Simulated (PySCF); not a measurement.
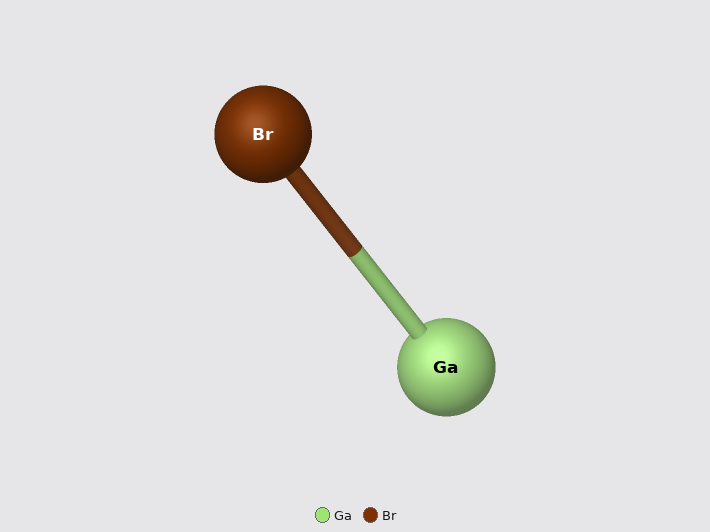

The picture shows a molecular structure as a ball-and-stick model.

The computed structure is the end point of a PBE0-D3(BJ)/def2-SVP optimisation. No frequency run is at hand to confirm it as a minimum.

> Which formula does it have?

GaBr, 2 atoms: 1 gallium and 1 bromine.

> Write the SMILES.

[Ga][Br]

> What is the point group of this geometry?

C∞v.

The PBE0-D3(BJ)/def2-SVP geometry optimisation behind this (2 atoms in its input) took 13 s (wall time) on one thread (processor not recorded).
